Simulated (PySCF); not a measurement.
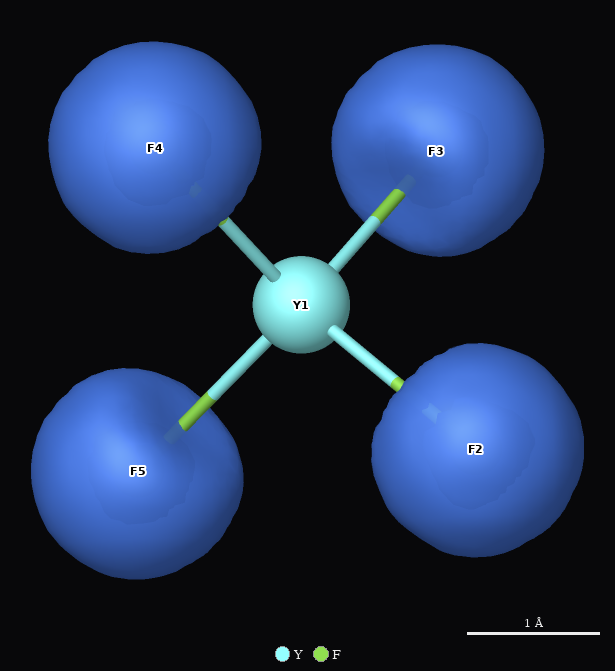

*F4Y (charge −1). Isosurface of the electron localisation function at 0.75 (blue), seen at a tilt. Only the valence region is drawn (cores and ρ < 0.01 e/Å³ removed).*

Core potentials replace the inner electrons of Y.

The calculation used RKS PBE0, Y def2-SVP with ECP28, F def2-SVP; non-relativistic Hamiltonian with scalar-relativistic core potentials where named; density fitting in PySCF 2.14.0.

```xyz
5

Y     0.0000    0.0000    0.0000
F     1.1844    1.1844    1.1844
F    -1.1844   -1.1844    1.1844
F     1.1844   -1.1844   -1.1844
F    -1.1844    1.1844   -1.1844
```

Where are the electrons localised?

Answer. At this value the surface marks out four regions wrapped around F (the valence shell of each).

Values along some short contacts:
Y–F (2.05 Å): the ELF is about 0.20 at the midpoint (a largely ionic contact).

The PySCF run behind this (5 atoms in its input) needed 9.5 s (wall time) on 2 threads of Intel Xeon Platinum 8488C (Sapphire Rapids). The host was shared, so the time is rough.
